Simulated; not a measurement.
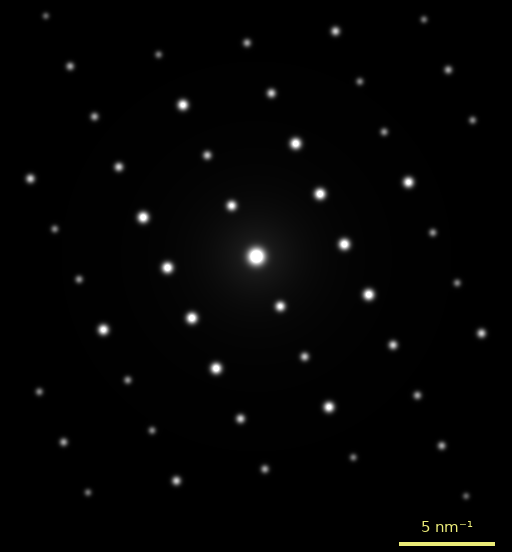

Kinematic zone-axis pattern, calculated for 200 keV electrons with B = 0.5 Å².

What net do the spots form, and what spacings does it show?

Answer. The spots form a centred rectangular net whose two shortest vectors correspond to d = 3.39 Å and 2.13 Å, 71.7° apart.

What is the point symmetry of the pattern, intensities included?

Answer. 2mm. A zero-layer kinematic pattern is always centrosymmetric (Friedel's law).

Which crystal and zone produced it?

Answer. This cannot be fixed from one zone alone; the pattern is [201] of CmC, space group P6_3/mmc (No. 194), a = 3.915 Å, c = 5.457 Å (hexagonal axes). The net vectors are 0 1 0 and 1 0 -2. Structure: the input geometry of an electronic-structure calculation (not necessarily at equilibrium); the starting structure was generated, so it need not be a known form of this composition.

The PBE single point behind this (4 atoms in its input) needed 7.1 s on 2 threads (processor not recorded). The program was a development build.
